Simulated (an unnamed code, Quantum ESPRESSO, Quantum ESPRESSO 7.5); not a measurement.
**Ta(100), 5 layers, one monolayer of Al on top sites: vacuum level and surface dipole**

Wanted: work functions and the surface dipole of Ta(100), 5 layers, one monolayer of Al on top sites at several levels, with their cost.

Calculated with Quantum ESPRESSO 7.5; plane-wave DFT, PBE, GBRV ultrasoft pseudopotentials (geometry and cross-check by the unnamed code with PAW datasets; geometry under PBE).

### 1. The structure

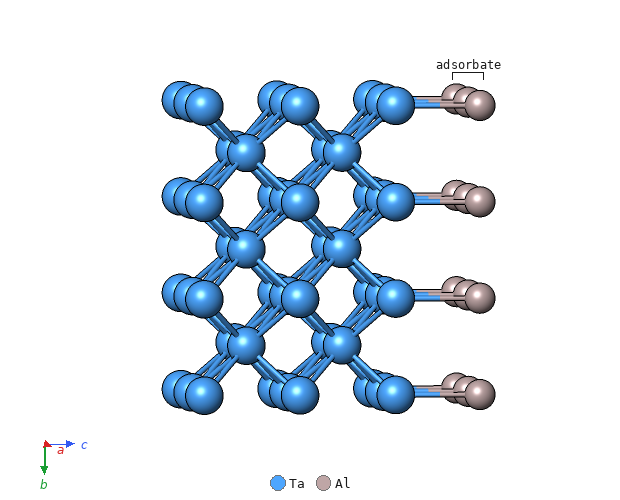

Start, viewed from the side, with the c axis across the page; tantalum blue, aluminium light grey. 2×3×1 cells are drawn. Some periodic images of atoms are drawn too.

The cell holds 6 atoms: 5 Ta and 1 Al. Its edges and angles: a = 3.310 Å, b = 3.310 Å, c = 25.620 Å, α = 90.0°, β = 90.0°, γ = 90.0°. It derives from Ta. Vacuum lies along c.

### 2. Relaxation with the unnamed code

A relaxation in the unnamed code fixes the structure of this slab for the runs on it.

File input.yaml:

```yaml
crystal:
  lattice:
    - [3.31, 0.0, 0.0]
    - [0.0, 3.31, 0.0]
    - [0.0, 0.0, 25.62]
  atoms:
    - { symbol: Ta, position: [0.0, 0.0, 0.3239656518] }
    - { symbol: Ta, position: [0.5, 0.5, 0.3885636222] }
    - { symbol: Ta, position: [0.0, 0.0, 0.4531615925] }
    - { symbol: Ta, position: [0.5, 0.5, 0.5177595628] }
    - { symbol: Ta, position: [0.0, 0.0, 0.5823575332] }
    - { symbol: Al, position: [0.0, 0.0, 0.6959406714] }
kpoints:
  mp_grid: { grid: [8, 8, 1] }
hamiltonian:
  xc: pbe
scf:
  occupations: { method: fermi_dirac, width: 0.1 }
  convergence: { dr2_threshold: 1.0e-08 }
efield:
  axis: 3
  dipole_correction: true
  ramp_position: 0.97
  ramp_width: 0.04
relax:
  f_tol: 0.01
  constraints: [{ sites: [0, 1, 2] }]
output:
  write_potential: true
  write_density: true
  volumetric_format: npy
```

Started as:

```bash
> dft run input.yaml --threads 4 --pin off --max-ram 8192MiB --backend cpu --events-out ev --progress --plain --runs-dir out
```

Numbers of over 12 decimals in the logs are rounded to 6 here.

The program printed:

```text
Engine: dft, aarch64-unknown-linux-gnu
Pseudopotentials: kind: paw
Pseudopotential: Ta, paw, valence charge 13, recommended cutoff 420 eV (normal), Ta.paw
Pseudopotential: Al, paw, valence charge 3, recommended cutoff 420 eV (normal), Al.paw
Functional definition: PBE
  parameter kappa = 0.804
  parameter beta = 0.066725
  exchange = pbe_x(kappa = kappa, mu = beta*pi^2/3)
  correlation = pbe_c(beta = beta)
Crystal: 6 atoms, lattice volume = 280.695 Å³
Basis set: ecut = 420 eV, 5549 PW (Γ), exchange–correlation on 48×48×360 points (8 copies of the dense FFT grid, shifted against one another)
Bands: 41, of which v1, the nominal top of the filled ones, is band 34 counted from 1 (33 counted from 0)
Symmetry: 8 space group operations
Space group: P4mm (ITA 99), of the structure as read, at distance tolerance 6.5e-5 Å
k-points: 15 of 64
Non-local potential: Ta, projectors of the file, l = 0: 3, l = 1: 2, l = 2: 2, l = 3: 1
Non-local potential: Al, projectors of the file, l = 0: 2, l = 1: 2, l = 2: 1
PAW form: soft (Blöchl's): semilocal exchange-correlation on the pseudo side does not see the compensation charge
PAW one-centre angular grid: Ta, 590 points (default); XC on 64 Gauss nodes
PAW one-centre angular grid: Al, 110 points (default); XC on 64 Gauss nodes
Initial density: superposition of atomic densities (neutral atoms: chi_scale 0, normalization atom), corrected by the library's trained network
Initial wavefunctions: pseudopotential atomic-orbital guess
Functional: x = pbe(κ = 0.804, μ = 0.219515), c = pbe(β = 0.066725)
SCF iter   1: F=—  HF=-50194.507627 eV  |F-HF|=—  |Δ(HF+E_count)|=         —  Δρ=6.58e-3  dr2=2.41e0  ethr=1.77e-3  p=-0.031 e·Å  D=-2.00e-2 V/Å  ΔV_dip=0.51 eV  dr2_dipole=2.56e-1  V_vac-E_F(+/−)=4.55/4.03 eV  ⟨swp⟩=9.5  Hψ=2975  notcnv=0
efield: sawtooth ramp at fractional position 0.9700 (set: `efield.ramp_position`, or a place that a band, a saddle search or an elastic batch's reference lends), width 0.0400; the density the first Hamiltonian is built on has a dipole p = -0.031 e·Å; the dipole correction subtracts the counter field D = -2.00e-2 V/Å, which shifts the + side's vacuum level by +0.51 eV against the − side's; the planar-averaged density in the ramp window peaks in size at 3.8e-5 e/Å³
preconditioner: auto → LDOS  [metal: Δε(μ)=0.011 eV  Ē_g=3.361 eV  σ=0.100 eV  W_gap=0.03  n_scr=52 (ndim 8)  ℏωp=11.7 eV  f_vac=0.474  D(μ)=7.42/eV (n_scr^D=52)  β→1.0]
SCF iter   2: F=—  HF=-50194.437664 eV  |F-HF|=—  |Δ(HF+E_count)|=   7.00e-2  Δρ=2.51e-3  dr2=1.29e-1  ethr=1.77e-3  p=-0.026 e·Å  D=-1.68e-2 V/Å  ΔV_dip=0.43 eV  dr2_dipole=2.28e-5  V_vac-E_F(+/−)=4.31/3.88 eV  ⟨swp⟩=2.9  Hψ=797  notcnv=0
SCF iter   3: F=—  HF=-50194.434357 eV  |F-HF|=—  |Δ(HF+E_count)|=   3.31e-3  Δρ=6.39e-4  dr2=9.14e-3  ethr=1.89e-4  p=-0.022 e·Å  D=-1.42e-2 V/Å  ΔV_dip=0.36 eV  dr2_dipole=1.71e-4  V_vac-E_F(+/−)=4.31/3.95 eV  ⟨swp⟩=2.8  Hψ=810  notcnv=0
SCF iter   4: F=—  HF=-50194.434078 eV  |F-HF|=—  |Δ(HF+E_count)|=   2.80e-4  Δρ=1.56e-4  dr2=2.73e-4  ethr=1.34e-5  p=-0.020 e·Å  D=-1.32e-2 V/Å  ΔV_dip=0.34 eV  dr2_dipole=1.56e-4  V_vac-E_F(+/−)=4.28/3.95 eV  ⟨swp⟩=2.1  Hψ=790  notcnv=0
SCF iter   5: F=—  HF=-50194.434101 eV  |F-HF|=—  |Δ(HF+E_count)|=   2.39e-5  Δρ=5.57e-5  dr2=3.47e-5  ethr=4.02e-7  p=-0.019 e·Å  D=-1.22e-2 V/Å  ΔV_dip=0.31 eV  dr2_dipole=3.62e-6  V_vac-E_F(+/−)=4.27/3.96 eV  ⟨swp⟩=2.7  Hψ=942  notcnv=0
SCF iter   6: F=—  HF=-50194.434101 eV  |F-HF|=—  |Δ(HF+E_count)|=   7.61e-7  Δρ=1.91e-5  dr2=2.80e-6  ethr=5.10e-8  p=-0.018 e·Å  D=-1.19e-2 V/Å  ΔV_dip=0.30 eV  dr2_dipole=2.66e-7  V_vac-E_F(+/−)=4.27/3.96 eV  ⟨swp⟩=2.1  Hψ=933  notcnv=0
SCF iter   7: F=—  HF=-50194.434168 eV  |F-HF|=—  |Δ(HF+E_count)|=   6.71e-5  Δρ=5.13e-6  dr2=2.47e-7  ethr=4.12e-9  p=-0.018 e·Å  D=-1.17e-2 V/Å  ΔV_dip=0.30 eV  dr2_dipole=6.96e-10  V_vac-E_F(+/−)=4.26/3.97 eV  ⟨swp⟩=2.6  Hψ=1083  notcnv=0
SCF iter   8: F=—  HF=-50194.434168 eV  |F-HF|=—  |Δ(HF+E_count)|=   4.87e-8  Δρ=1.68e-6  dr2=2.45e-8  ethr=3.63e-10  p=-0.018 e·Å  D=-1.16e-2 V/Å  ΔV_dip=0.30 eV  dr2_dipole=3.91e-9  V_vac-E_F(+/−)=4.26/3.97 eV  ⟨swp⟩=2.1  Hψ=1046  notcnv=0
SCF iter   9: F=-50194.434168 eV  HF=-50194.434168 eV  |F-HF|=2.87e-9  |Δ(HF+E_count)|=   1.99e-8  Δρ=7.86e-7  dr2=5.03e-9  ethr=1.47e-11  p=-0.018 e·Å  D=-1.16e-2 V/Å  ΔV_dip=0.30 eV  dr2_dipole=7.27e-11  V_vac-E_F(+/−)=4.26/3.97 eV  ⟨swp⟩=11.4  Hψ=4643  notcnv=0
SCF 1 converged in 9 iterations: F = -50194.434168 eV  dr2 = 5.03e-9
  greatest PAW one-centre occupation: 0.999 electrons in one spin orbital (limit 2), on the Ta atom at site 3 (counted from 0), in its partial waves of l = 0
relax step   1: F+E_penalty+E_count = -50194.43416789 eV  Δ(F+E_penalty+E_count) = +0.000e0 eV  max|allowed force component| = 9.228e-1 eV/Å  Δτ_max = 0.0000 Å  (9 SCF iters, accepted)
Initial density: handed on by an earlier stage of this run
Initial wavefunctions: those handed on with the density
SCF iter   1: F=—  HF=-50194.723179 eV  |F-HF|=—  |Δ(HF+E_count)|=         —  Δρ=1.47e-2  dr2=6.69e0  ethr=3.10e-3  p=-0.018 e·Å  D=-1.16e-2 V/Å  ΔV_dip=0.30 eV  dr2_dipole=8.67e-1  V_vac-E_F(+/−)=4.36/4.07 eV  ⟨swp⟩=6.7  Hψ=1786  notcnv=0
efield: sawtooth ramp at fractional position 0.9700 (set: `efield.ramp_position`, or a place that a band, a saddle search or an elastic batch's reference lends), width 0.0400; the density the first Hamiltonian is built on has a dipole p = -0.018 e·Å; the dipole correction subtracts the counter field D = -1.16e-2 V/Å, which shifts the + side's vacuum level by +0.30 eV against the − side's; the planar-averaged density in the ramp window peaks in size at 3.1e-6 e/Å³
preconditioner: auto → LDOS  [metal: Δε(μ)=0.025 eV  Ē_g=3.399 eV  σ=0.100 eV  W_gap=0.06  n_scr=52 (ndim 8)  ℏωp=11.7 eV  f_vac=0.481  D(μ)=6.19/eV (n_scr^D=36)  β→1.0]
SCF iter   2: F=—  HF=-50194.465159 eV  |F-HF|=—  |Δ(HF+E_count)|=   2.58e-1  Δρ=5.81e-3  dr2=5.18e-1  ethr=3.10e-3  p=-0.015 e·Å  D=-9.76e-3 V/Å  ΔV_dip=0.25 eV  dr2_dipole=3.39e-3  V_vac-E_F(+/−)=4.25/4.00 eV  ⟨swp⟩=3.1  Hψ=973  notcnv=0
SCF iter   3: F=—  HF=-50194.433819 eV  |F-HF|=—  |Δ(HF+E_count)|=   3.13e-2  Δρ=2.00e-3  dr2=6.10e-2  ethr=7.62e-4  p=-0.016 e·Å  D=-1.04e-2 V/Å  ΔV_dip=0.27 eV  dr2_dipole=1.55e-3  V_vac-E_F(+/−)=4.25/3.99 eV  ⟨swp⟩=2.5  Hψ=943  notcnv=0
SCF iter   4: F=—  HF=-50194.428285 eV  |F-HF|=—  |Δ(HF+E_count)|=   5.53e-3  Δρ=4.07e-4  dr2=2.87e-3  ethr=8.97e-5  p=-0.016 e·Å  D=-1.05e-2 V/Å  ΔV_dip=0.27 eV  dr2_dipole=9.99e-5  V_vac-E_F(+/−)=4.24/3.97 eV  ⟨swp⟩=2.1  Hψ=842  notcnv=0
[...]
SCF iter   4: F=—  HF=-50194.506110 eV  |F-HF|=—  |Δ(HF+E_count)|=   2.48e-3  Δρ=4.90e-4  dr2=6.09e-3  ethr=4.58e-5  p=-0.017 e·Å  D=-1.09e-2 V/Å  ΔV_dip=0.28 eV  dr2_dipole=2.65e-4  V_vac-E_F(+/−)=4.25/3.97 eV  ⟨swp⟩=1.9  Hψ=758  notcnv=0
SCF iter   5: F=—  HF=-50194.505912 eV  |F-HF|=—  |Δ(HF+E_count)|=   1.99e-4  Δρ=9.52e-5  dr2=2.30e-4  ethr=8.95e-6  p=-0.017 e·Å  D=-1.12e-2 V/Å  ΔV_dip=0.29 eV  dr2_dipole=4.44e-5  V_vac-E_F(+/−)=4.25/3.97 eV  ⟨swp⟩=1.8  Hψ=677  notcnv=0
SCF iter   6: F=—  HF=-50194.505928 eV  |F-HF|=—  |Δ(HF+E_count)|=   1.67e-5  Δρ=2.60e-5  dr2=5.34e-6  ethr=3.39e-7  p=-0.017 e·Å  D=-1.11e-2 V/Å  ΔV_dip=0.29 eV  dr2_dipole=2.45e-9  V_vac-E_F(+/−)=4.25/3.97 eV  ⟨swp⟩=2.4  Hψ=927  notcnv=0
SCF iter   7: F=—  HF=-50194.505982 eV  |F-HF|=—  |Δ(HF+E_count)|=   5.40e-5  Δρ=7.03e-6  dr2=6.89e-7  ethr=7.85e-9  p=-0.017 e·Å  D=-1.11e-2 V/Å  ΔV_dip=0.29 eV  dr2_dipole=2.28e-7  V_vac-E_F(+/−)=4.25/3.97 eV  ⟨swp⟩=2.7  Hψ=1074  notcnv=0
SCF iter   8: F=—  HF=-50194.505982 eV  |F-HF|=—  |Δ(HF+E_count)|=   8.43e-8  Δρ=2.39e-6  dr2=5.34e-8  ethr=1.01e-9  p=-0.017 e·Å  D=-1.11e-2 V/Å  ΔV_dip=0.29 eV  dr2_dipole=3.47e-9  V_vac-E_F(+/−)=4.25/3.97 eV  ⟨swp⟩=2.0  Hψ=816  notcnv=0
SCF iter   9: F=-50194.505982 eV  HF=-50194.505982 eV  |F-HF|=8.00e-10  |Δ(HF+E_count)|=   1.02e-8  Δρ=5.98e-7  dr2=2.74e-9  ethr=1.47e-11  p=-0.017 e·Å  D=-1.11e-2 V/Å  ΔV_dip=0.29 eV  dr2_dipole=3.50e-10  V_vac-E_F(+/−)=4.25/3.97 eV  ⟨swp⟩=11.2  Hψ=4675  notcnv=0
SCF 3 converged in 9 iterations: F = -50194.505982 eV  dr2 = 2.74e-9
relax step   3: F+E_penalty+E_count = -50194.50598246 eV  Δ(F+E_penalty+E_count) = -7.181e-2 eV  max|allowed force component| = 1.863e-1 eV/Å  Δτ_max = 0.0968 Å  (9 SCF iters, accepted)
[...]
relax step   4: F+E_penalty+E_count = -50194.52100831 eV  Δ(F+E_penalty+E_count) = -1.503e-2 eV  max|allowed force component| = 8.871e-2 eV/Å  Δτ_max = 0.0975 Å  (8 SCF iters, accepted)
[...]
relax step   5: F+E_penalty+E_count = -50194.52248887 eV  Δ(F+E_penalty+E_count) = -1.481e-3 eV  max|allowed force component| = 1.065e-2 eV/Å  Δτ_max = 0.0384 Å  (7 SCF iters, accepted)
SCF iter   1: F=—  HF=-50194.522431 eV  |F-HF|=—  |Δ(HF+E_count)|=         —  Δρ=7.03e-5  dr2=1.04e-4  ethr=3.30e-7  p=-0.017 e·Å  D=-1.09e-2 V/Å  ΔV_dip=0.28 eV  dr2_dipole=9.55e-7  V_vac-E_F(+/−)=4.25/3.97 eV  ⟨swp⟩=2.0  Hψ=1039  notcnv=0
efield: sawtooth ramp at fractional position 0.9700 (set: `efield.ramp_position`, or a place that a band, a saddle search or an elastic batch's reference lends), width 0.0400; the density the first Hamiltonian is built on has a dipole p = -0.017 e·Å; the dipole correction subtracts the counter field D = -1.09e-2 V/Å, which shifts the + side's vacuum level by +0.28 eV against the − side's; the planar-averaged density in the ramp window peaks in size at 3.3e-6 e/Å³
preconditioner: auto → LDOS  [metal: Δε(μ)=0.052 eV  Ē_g=3.377 eV  σ=0.100 eV  W_gap=0.13  n_scr=52 (ndim 8)  ℏωp=11.7 eV  f_vac=0.483  D(μ)=6.97/eV (n_scr^D=44)  β→1.0]
SCF iter   2: F=—  HF=-50194.522420 eV  |F-HF|=—  |Δ(HF+E_count)|=   1.08e-5  Δρ=2.22e-5  dr2=6.25e-6  ethr=1.52e-7  p=-0.017 e·Å  D=-1.09e-2 V/Å  ΔV_dip=0.28 eV  dr2_dipole=5.67e-8  V_vac-E_F(+/−)=4.25/3.97 eV  ⟨swp⟩=1.3  Hψ=739  notcnv=0
SCF iter   3: F=—  HF=-50194.522496 eV  |F-HF|=—  |Δ(HF+E_count)|=   7.59e-5  Δρ=1.28e-5  dr2=1.76e-6  ethr=9.19e-9  p=-0.017 e·Å  D=-1.09e-2 V/Å  ΔV_dip=0.28 eV  dr2_dipole=1.50e-8  V_vac-E_F(+/−)=4.25/3.97 eV  ⟨swp⟩=2.1  Hψ=1018  notcnv=0
SCF iter   4: F=—  HF=-50194.522496 eV  |F-HF|=—  |Δ(HF+E_count)|=   8.66e-8  Δρ=2.24e-6  dr2=4.23e-8  ethr=2.58e-9  p=-0.017 e·Å  D=-1.09e-2 V/Å  ΔV_dip=0.28 eV  dr2_dipole=3.05e-9  V_vac-E_F(+/−)=4.25/3.97 eV  ⟨swp⟩=2.0  Hψ=1010  notcnv=0
SCF iter   5: F=-50194.522496 eV  HF=-50194.522496 eV  |F-HF|=3.93e-9  |Δ(HF+E_count)|=   1.65e-8  Δρ=5.36e-7  dr2=1.16e-9  ethr=1.47e-11  p=-0.017 e·Å  D=-1.09e-2 V/Å  ΔV_dip=0.28 eV  dr2_dipole=1.17e-11  V_vac-E_F(+/−)=4.25/3.97 eV  ⟨swp⟩=11.4  Hψ=4595  notcnv=0
SCF 6 converged in 5 iterations: F = -50194.522496 eV  dr2 = 1.16e-9
relax step   6: F+E_penalty+E_count = -50194.52249607 eV  Δ(F+E_penalty+E_count) = -7.198e-6 eV  max|allowed force component| = 1.034e-3 eV/Å  Δτ_max = 0.0013 Å  (5 SCF iters, accepted)
NSCF: frozen V_eff on 15 k-points
the band table was solved once a step of the walk had ended and its energy, with any forces and stress, was formed, with the checks that follow a solve (2989 applications of the Hamiltonian). They found nothing against the state; the energy, forces and stress were not computed again (output.eigenvalues in the input reference)
WARN: The output density's exchange-correlation potential varies sharply where the density is thin. Do not read a vacuum level from v_tot or v_xc, or from such a field of the output density. On a cell that repeats whose density bears no net charge and no dipole along the vacuum's axis use v_es (v_loc + v_h of the components); under efield.dipole_correction with no amplitude use v_es + v_field, which holds any externa [...]
SCF converged after 5 iterations
Free energy (F): -50194.522496 eV
Harris-Foulkes:  -50194.522496 eV  (|F-HF|=3.93e-9)
Internal energy: -50194.294194 eV  (E = F + TS)
E sigma→0 (E₀):  -50194.408345 eV
Entropy (-TS):   -0.228302 eV (-38.050 meV/atom)
Fermi energy:    4.149927 eV
Dipole field:    D = -0.010938 V/Å  (p = -0.016968 e·Å, saw-weighted, corrected)
Work function:   Φ+ = 4.2542 eV   Φ− = 3.9739 eV
Levels:          The Fermi level and band energies are counted from a zero that moves with the ramp; work functions are not
--- Per-component energies (eV) ---
  E_band       = -1476.929518
  E_kinetic    = 1837.369371
  E_local      = -72334.131863  (includes V_loc(G=0)·N_el)
  E_nonlocal   = 84.910637
  E_hartree    = 35269.799150
  E_xc         = -1123.435790
  E_vxc        = -1037.652638  (∫ρ·V_xc dr)
  E_paw        = -42449.065479  (= ΣΔE_a)
  E_vpaw       = -566.506862  (= ΣTr[D̂ρ^β])
  E_aug_tail   = 0.000728  (compensation charges beyond the density's cutoff)
  E_efield     = 0.000093  (sawtooth field / dipole correction)
  E_vefield    = -0.520708  (∫n·V_field dr)
  E_ewald      = 28520.258959
  E_smearing   = -0.228302  (= −TS)
  E_closure    = -0.000000  (closes the sum)
  Σ components = -50194.522496   (vs F -50194.522496, Δ=0.00e0)
--- Forces (eV/Å), atoms counted from 1 ---
  atom   1  Ta    -0.00000000     0.00000000     1.33355870
  atom   2  Ta    -0.00000000     0.00000000    -1.43353254
  atom   3  Ta    -0.00000000     0.00000000     0.09954714
  atom   4  Ta     0.00000000     0.00000000     0.00103416
  atom   5  Ta     0.00000000     0.00000000    -0.00069532
  atom   6  Al     0.00000000     0.00000000     0.00006911
  max |Σ_I F_I| component: 1.87e-5 eV/Å
--- Band table (eV; the first three rows and the last of 15) ---
  k-point 0: bands = [... 30 lower, 4.0672, 4.6031, 4.6031, 4.7906, 4.7906, 4.8137, 5.1849, 5.2710, ... 3 higher]
  k-point 1: bands = [... 30 lower, 3.9478, 4.1138, 4.2153, 4.3444, 4.8264, 4.8756, 4.9267, 5.0484, ... 3 higher]
  k-point 2: bands = [... 30 lower, 3.3676, 3.5311, 3.8473, 4.2640, 4.2906, 4.5662, 4.7085, 5.3872, ... 3 higher]
  k-point 14: bands = [... 30 lower, 2.8746, 2.8881, 3.8505, 3.8505, 4.6471, 4.6471, 6.2424, 6.2949, ... 3 higher]
--- Relaxed structure (6 steps of the walk, 5 accepted, 0 SCFs on fresh bases) ---
  F+E_penalty+E_count = -50194.52249607 eV   max|allowed force component| = 1.034e-3 eV/Å
  atoms:
    - { symbol: Ta, position: [0.0, 0.0, 0.323966] }
    - { symbol: Ta, position: [0.5, 0.5, 0.3885636222] }
    - { symbol: Ta, position: [0.0, 0.0, 0.453162] }
    - { symbol: Ta, position: [0.5, 0.5, 0.518754] }
    - { symbol: Ta, position: [0, 0.0, 0.577139] }
    - { symbol: Al, position: [0, 0.0, 0.686887] }
```

Wall time 17 s (4 threads of Arm Neoverse V2, shared host); peak memory 0.63 GiB; 68 s of CPU time.

The steps of the relaxation:

```csv
step,energy less that of the first step (eV),largest force component (eV/Å)
1,0.0000,0.9228
2,0.0060,1.4700
3,-0.0718,0.1863
4,-0.0868,0.0887
5,-0.0883,0.0107
6,-0.0883,0.0010
```

Relaxation step 2 was tried and not accepted.

Forces are held to the 8 operations that the run works with; a distortion that breaks them can't arise in this run.

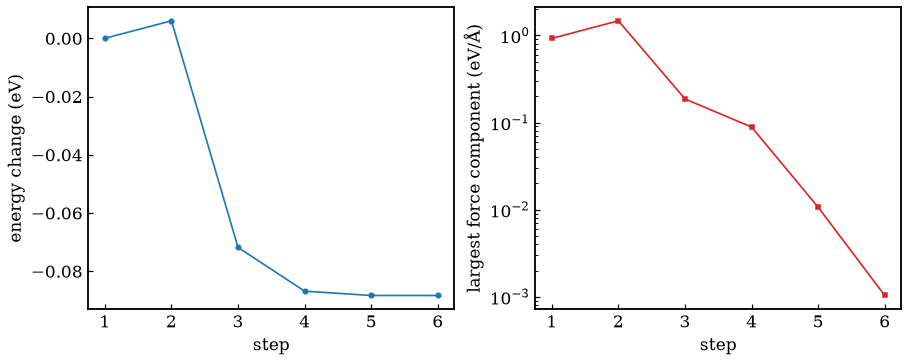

Energy and largest force along the relaxation.

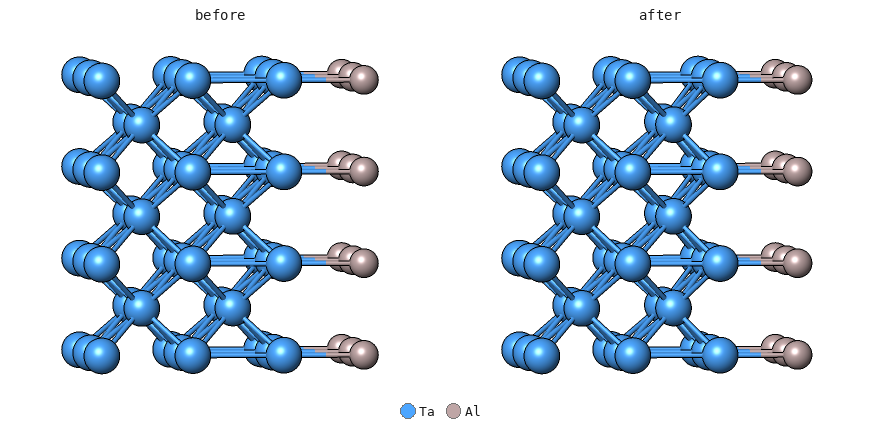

The structure before and after the relaxation, drawn at the same scale.

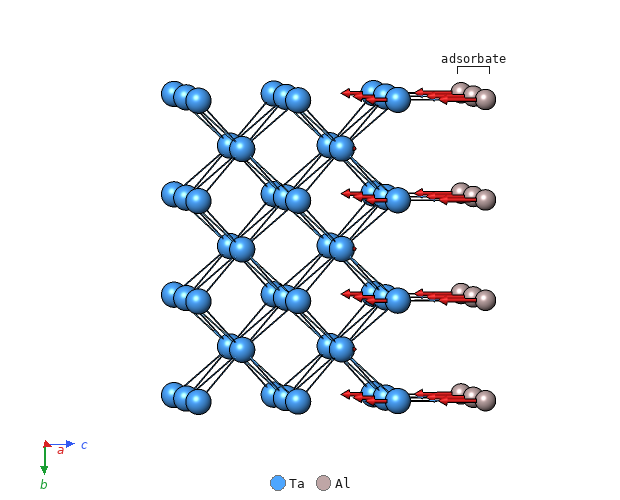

Displacements in the relaxation, exaggerated; the longest in the cell stands for 0.23 Å. 2×3×1 cells are drawn. Some periodic images of atoms are drawn too.

The atoms that moved most (Å):

```csv
atom,dx,dy,dz,length
Al6,0.000,0.000,-0.232,0.232
Ta5,0.000,0.000,-0.134,0.134
Ta4,0.000,0.000,0.025,0.025
```

The relaxed structure:

```xyz
6
Lattice="3.3100 0.0000 0.0000 0.0000 3.3100 0.0000 0.0000 0.0000 25.6200" Properties=species:S:1:pos:R:3
Ta    0.0000    0.0000    8.3000
Ta    1.6550    1.6550    9.9550
Ta    0.0000    0.0000   11.6100
Ta    1.6550    1.6550   13.2905
Ta    0.0000    0.0000   14.7863
Al    0.0000    0.0000   17.5981
```

The relaxation lowers the energy by 15 meV an atom. Held were the atoms numbered 1, 2 and 3; the forces quoted are those on the free ones.

Numbers from this step:

| Item | Value |
| --- | --- |
| free energy | -50194.5225 eV |
| energy at zero smearing | -50194.4083 eV |
| smearing term TS | 0.2283 eV |
| Fermi energy | 4.150 eV |
| symmetry operations | 8 |
| work function of the upper face | 4.254 eV |
| work function of the lower face | 3.974 eV |
| dipole along the normal | -0.01697 e·Å |

(Continued in part 2 of 6.)

[Logs are printed without paths, hosts, clocks, repeated set-up lines and the standing remarks that a program may print on its own settings, such as how far it seeks lower states.]

[Hosts, paths, dates, database ids (printed as entryN), source tags and the programs' standing remarks are cut or masked in the printed files.]

[Maps of the electrostatic potential energy from the unnamed code leave out the sawtooth potential of an applied field or a dipole correction, so their vacuum need not be flat; planar profiles and work functions include it.]
